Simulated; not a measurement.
# ScCl₃ and YCl₃ side by side

ScCl₃ and YCl₃ in single layers of one structure, both calculated with the PBE functional. They differ in one element alone, Sc and Y, which stand in one column of the periodic table. Each panel has its zero at its own valence-band top.

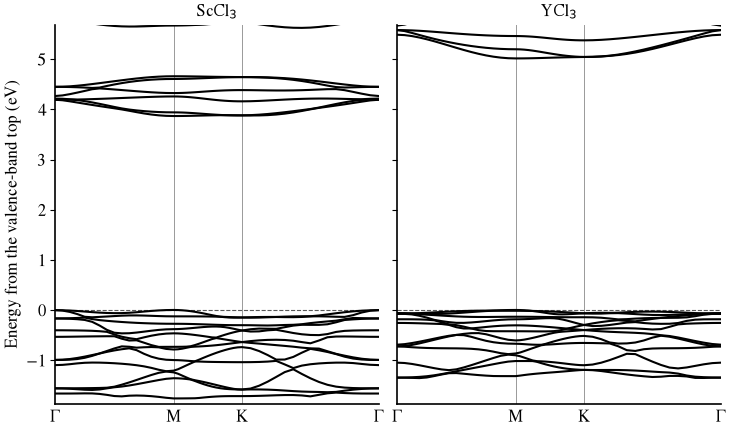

| compound | a (Å) | gap on the path (eV) | kind | valence top | conduction bottom |
| --- | --- | --- | --- | --- | --- |
| ScCl₃ | 6.37 | 3.87 | direct | M | M |
| YCl₃ | 6.86 | 5.02 | direct | M | M |

From ScCl₃ to YCl₃ the gap rises, from 3.87 to 5.02 eV. Both gaps are direct on this path.

Wall times of the underlying runs (SCF, bands and DOS, PBE-D3(BJ), 8 atoms, cutoff 420 eV), on shared hosts:

| formula | k-mesh | hardware | wall time |
| --- | --- | --- | --- |
| ScCl3 | 12×12×1 | 2 threads of Intel Xeon 6975P-C (Granite Rapids) | 26 s |
| YCl3 | 6×6×1 | 2 threads of Intel Xeon at 2.50GHz (Skylake/Cascade Lake) | 73 s |
